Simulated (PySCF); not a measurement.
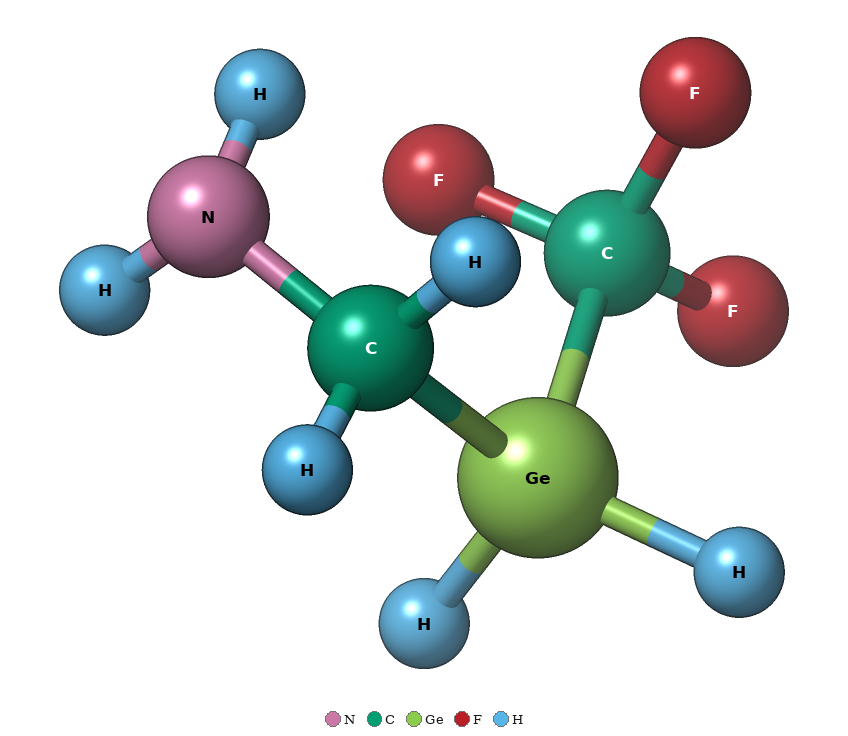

Computed geometry: GFN2-xTB optimisation. No frequency run is at hand to confirm it as a minimum. Method: PBE0/def2-SVPD, gas phase (PySCF 2.14.0). Excitations: vertical, linear response.

Predict the main results.

The species is C2H6F3GeN (`N[CH2][GeH2][C](F)(F)F`).
- dipole moment: 2.33 D
- HOMO energy (Kohn–Sham orbital): −6.90 eV
- LUMO energy (Kohn–Sham orbital): 0.13 eV
- HOMO–LUMO gap: 7.03 eV
- mean static polarisability: 69.3 bohr³
- lowest vertical singlet excitation: 5.77 eV
- its oscillator strength: 0.002
- brightest of the 6 lowest singlets: 6.83 eV
- its oscillator strength: 0.14

The geometry is semi-empirical. Around Ge such bond lengths and angles can be off by a tenth of an ångström or more and by several degrees, and values that hang on the shape move with them.

Run time: the TDDFT PBE0/def2-SVPD run behind this (13 atoms in its input) took 43 s of wall time on one thread of Arm Neoverse V1, with a peak memory of 0.88 GiB. The host was shared with other jobs.
